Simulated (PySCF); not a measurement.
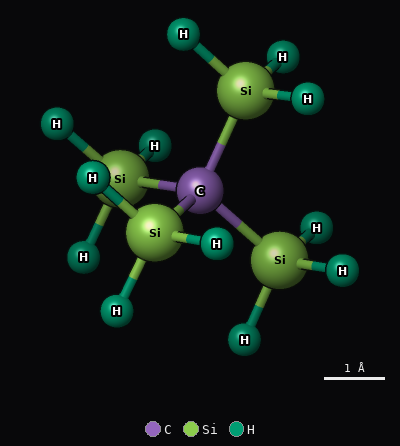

The structure as given in the input (ball-and-stick view, seen at a tilt). Bond lengths as drawn: C–Si 1.89 Å and H–Si 1.49 to 1.50 Å.

## Run report: CH₁₂Si₄, excited-state calculation

- system: CH₁₂Si₄ (C(SiH3)4)
- method: TDDFT PBE0/def2-SVPD, vertical, gas phase, core orbitals frozen in the response (PySCF 2.14.0)

The geometry comes from this level: PBE0-D3(BJ)/def2-SVP.

### The program's output
```
coarse grid: 15024 points
cycle   1  E = -1202.1745912928  dE = -1.840e-01  |g| = 3.352e-01  |ddm| = 5.223e+00
cycle   2  E = -1202.1506376733  dE =  2.395e-02  |g| = 4.277e-01  |ddm| = 1.664e+00
cycle   3  E = -1202.2009353290  dE = -5.030e-02  |g| = 6.821e-02  |ddm| = 8.979e-01
cycle   4  E = -1202.2024086890  dE = -1.473e-03  |g| = 1.256e-02  |ddm| = 1.994e-01
cycle   5  E = -1202.2024675102  dE = -5.882e-05  |g| = 9.194e-04  |ddm| = 3.902e-02
cycle   6  E = -1202.2024678907  dE = -3.805e-07  |g| = 8.468e-05  |ddm| = 3.777e-03
final grid: 123376 points
cycle   7  E = -1202.3513047760  dE = -1.455e-05  |g| = 3.664e-03  |ddm| = 1.200e-01
cycle   8  E = -1202.3512986491  dE =  6.127e-06  |g| = 5.949e-03  |ddm| = 1.868e-02
cycle   9  E = -1202.3513086306  dE = -9.982e-06  |g| = 1.588e-04  |ddm| = 1.087e-02
cycle  10  E = -1202.3513086390  dE = -8.411e-09  |g| = 6.734e-05  |ddm| = 7.837e-04
cycle  11  E = -1202.3513086408  dE = -1.813e-09  |g| = 1.272e-05  |ddm| = 2.564e-04
cycle  12  E = -1202.3513086408  dE = -5.411e-11  |g| = 2.443e-06  |ddm| = 3.552e-05
```

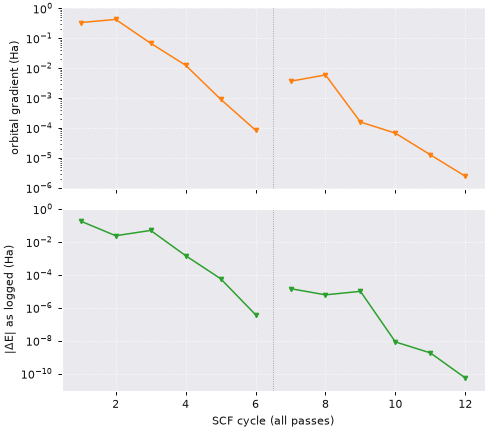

Convergence of the self-consistent field: orbital gradient and size of the energy change against the SCF cycle. The dotted line marks the change from a coarse to the final integration grid. The first 6 cycles use a coarse grid, the final grid takes over at cycle 7, and the field converges after 12 cycles in all.

```
converged SCF energy = -1202.3513086408

Static polarisability (au): isotropic 122.348, principal 122.321 122.338 122.386

Singlet excitations
state   eV       nm        f      main configurations
  1   7.3587    168.5   0.01814   H->L 0.96
  2   7.3612    168.4   0.01820   H-1->L 0.96
  3   7.3650    168.3   0.01833   H-2->L 0.97
  4   7.6029    163.1   0.00001   H-1->L+1 0.49, H->L+1 0.30, H->L+2 0.10
  5   7.6061    163.0   0.00003   H->L+2 0.54, H-1->L+2 0.26, H-2->L+1 0.13
  6   7.6074    163.0   0.00007   H-2->L+1 0.47, H-2->L+2 0.28
  7   7.6261    162.6   0.00443   H->L+1 0.56, H-1->L+1 0.27, H-2->L+1 0.10
  8   7.6308    162.5   0.00413   H-1->L+2 0.58, H->L+2 0.24, H-1->L+1 0.10
  9   7.6330    162.4   0.00435   H-2->L+2 0.64, H-2->L+1 0.25
 10   7.9984    155.0   0.00000   H-3->L 0.91

Triplet excitations (Tamm-Dancoff, eV): 6.9806 6.9830 6.9863 7.2264
```

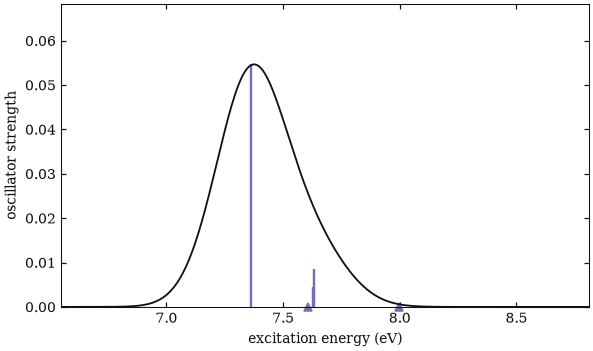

Computed excitations as sticks (degenerate states added up, dark ones marked on the axis), with a Gaussian envelope of 0.35 eV full width at half maximum, scaled to the tallest. Of the 10 states the lowest lies at 7.36 eV (f = 0.018); the strongest line is at 7.36 eV, or 168 nm (f = 0.055, summed over 3 states that lie within 0.004 eV).

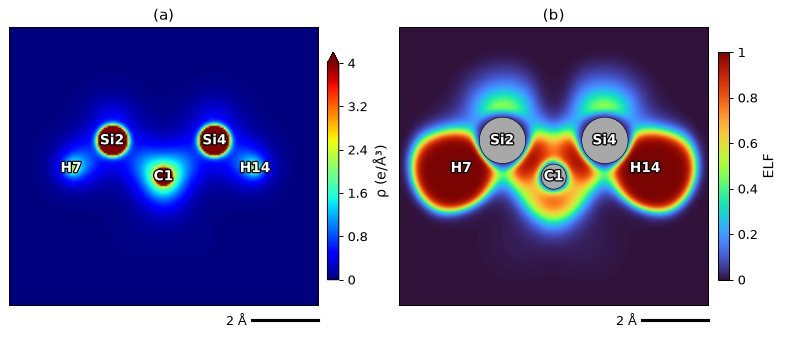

(a) total electron density; (b) electron localisation function on the plane of atoms C1, Si4 and H14. Grey discs, where drawn, cover atomic cores. The plane passes through C, Si and H nuclei.

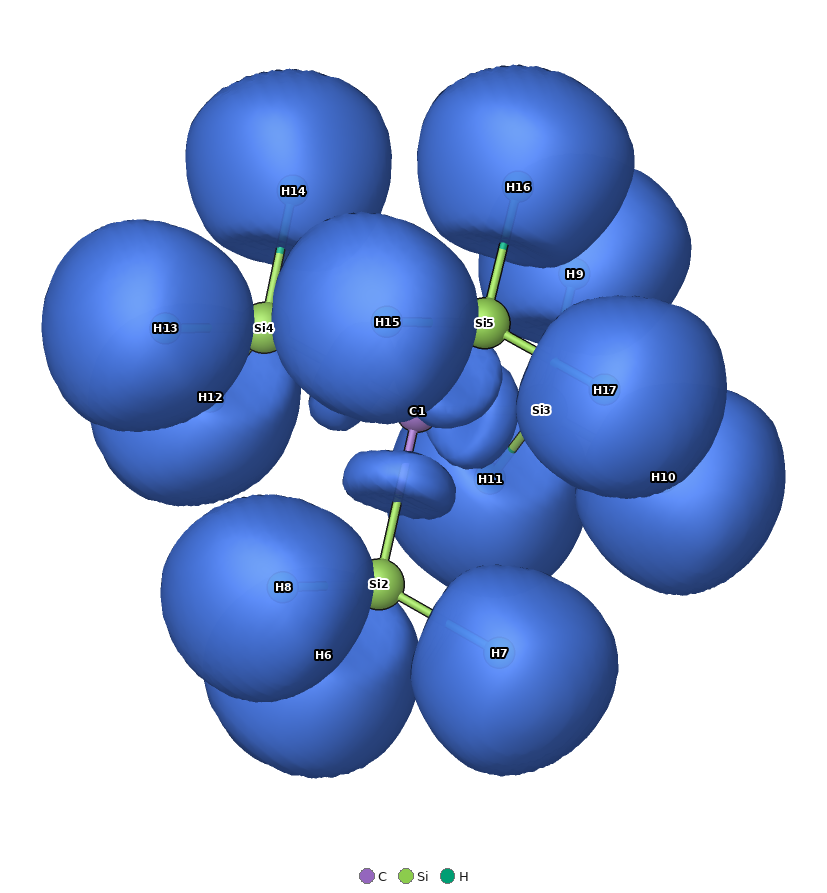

Isosurface of the ELF at 0.8 (blue), seen from the side. Core shells and regions of very low density are left out. The ELF exceeds this value in four regions between bonded C–Si atoms (shared pairs) and twelve regions around hydrogen nuclei. Profiles from the grid: C–Si (1.89 Å): the ELF peaks at about 0.95 between the atoms, which marks a shared electron pair. Si–H (1.49 Å): the ELF climbs to about 1 towards the hydrogen.

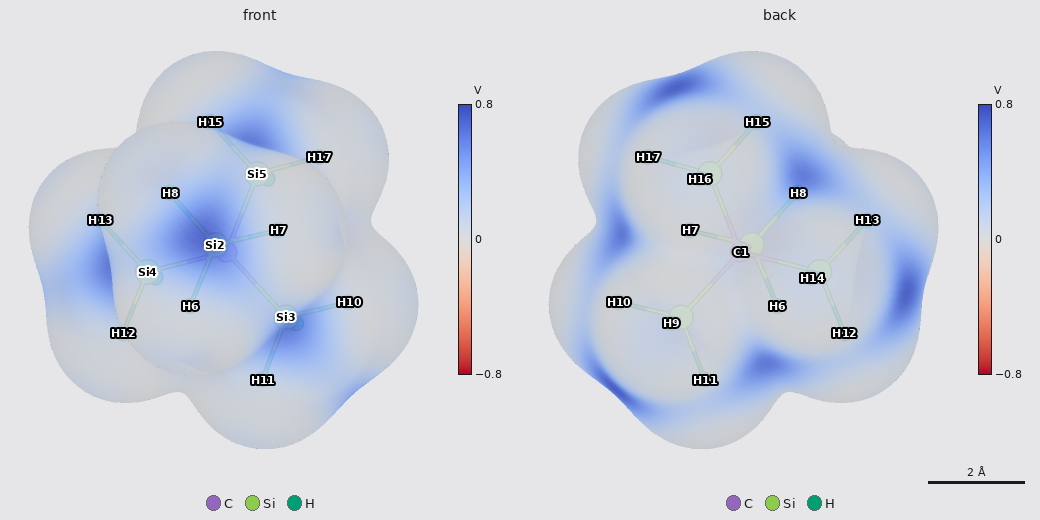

The electrostatic potential painted on the density surface at 0.001 e/bohr³, seen face on and from behind; red is negative and blue positive.

This output came from the following input.

### The input
```
{"job": {"kind": "uv", "xc": "PBE0", "basis": "def2-SVPD", "ip": false, "nstates": 10}, "charge": 0, "multiplicity": 1}
C     -0.002035    -0.002727     0.002148
Si     0.346736     1.175067     1.440455
Si     1.589215    -0.911641    -0.466115
Si    -1.321383    -1.254882     0.522643
Si    -0.622041     0.988632    -1.483980
H      0.813450     0.406974     2.635860
H      1.406105     2.158673     1.057204
H     -0.894623     1.924274     1.806958
H      1.337591    -1.841000    -1.609712
H      2.642343     0.070988    -0.868636
H      2.090020    -1.706542     0.697544
H     -0.846578    -2.044089     1.700889
H     -2.583760    -0.545040     0.896131
H     -1.610906    -2.198091    -0.601222
H     -1.891182     1.699735    -1.136965
H     -0.882197     0.078145    -2.641110
H      0.400714     2.000914    -1.891841
```

The first line tells a small driver script what to run in PySCF; the rest is the geometry in Å.

Run as:
```bash
OMP_NUM_THREADS=1 python <driver script> task.json out
```

### Summary

| quantity | value |
| --- | --- |
| outcome | converged |
| total energy | −1202.351309 hartree |
| HOMO | −8.80 eV |
| LUMO | −0.27 eV |
| dipole moment | 0.01 D |
| mean polarisability | 122.35 a.u. |
| lowest singlet excitation | 7.36 eV |
| hardware | 1 CPU thread, shared host |
| wall time | 87 s |
| peak memory | 0.96 GiB |

Hardware: one thread of AMD EPYC. The machine was shared with other jobs.
